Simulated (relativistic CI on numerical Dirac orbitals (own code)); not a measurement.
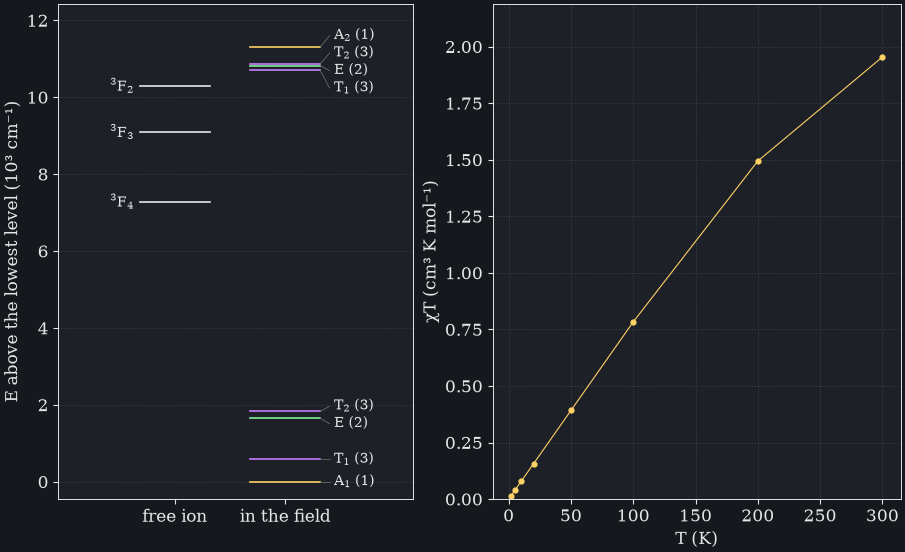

Cu³⁺ (3d⁸) in a field of Td symmetry with 10Dq = −11,050 cm⁻¹. Labels give the double-group representation and, in brackets, the degeneracy; the lowest 8 of 20 levels are drawn. Computed by relativistic CI on Dirac orbitals, KLI exchange-only orbitals, Breit term, model QED, valence Slater integrals scaled by 0.9. One open-shell configuration in a parametric field without covalency; powder susceptibility by Van Vleck's formula.

Q: What are the ground level and the first gap?

A: The free ion's lowest level is ³F₄. The ground level is A₁, a singlet, with total spin S = 1.00 (from expectation values). The next level lies at 580 cm⁻¹ (T₁). The field lowers the ground state by 7,280 cm⁻¹ against the free ion. χT is 0.0157 cm³ K mol⁻¹ at 2 K, 0.392 at 50 K and 1.95 at 300 K, an effective moment of 3.95 μB at room temperature.
